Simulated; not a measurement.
## Run report: B2H2 (charge +1), single-point calculation

- system: B2H2, charge +1, multiplicity 3
- method: UKS revPBE0-d3bj/aug-cc-pVDZ

The geometry comes from this level: r2SCAN-D4/def2-TZVP.

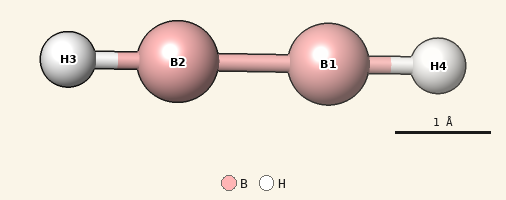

*The structure as given in the input (ball-and-stick view, seen at a tilt; atoms are numbered from 1 in the order of the input).*

Bond lengths as drawn: B–B 1.61 Å and B–H 1.17 Å.

Input file:
```yaml
crystal:
  periodic: [false, false, false]
  atoms:
    - {symbol: B, position_ang: [0.273654, 0.600639, -0.462383]}
    - {symbol: B, position_ang: [-0.270809, -0.601468, 0.462984]}
    - {symbol: H, position_ang: [-0.669772, -1.475905, 1.135488]}
    - {symbol: H, position_ang: [0.666927, 1.476734, -1.136089]}
basis:
  gaussian: {orbitals: aug-cc-pVDZ}
total_charge: 1
magnetization: {spin_polarized: true, initial_magnetization: 2}
hamiltonian: {xc: {name: revPBE0}, dispersion: d3bj}
scf: {omitted_lower_state_checks: [starts]}
```

Run on 4 threads of AMD EPYC, 31 GiB of memory available, shared host.

Launched with:
```bash
dft run in.yaml --threads 4 --pin off --events-out ev --progress --plain --max-ram 3916MiB
```

What the program printed:
```
Error: a molecule whose nuclei and cores have a total charge of 12 cannot have a net charge of 1 together with 2 unpaired electrons
```

Outcome:

```json
{"quantity": "outcome", "value": "refused by the program"}
```

What went wrong:

The input was spoiled on purpose: the charge and multiplicity don't fit the number of electrons. The program refused the input: “a molecule whose nuclei and cores have a total charge of 12 cannot have a net charge of 1 together with 2 unpaired electrons”

Time and hardware: the run behind this (4 atoms in its input) lasted 0.05 s of wall time on 4 threads of AMD EPYC 9R45. The machine was shared, and the program was a development build.
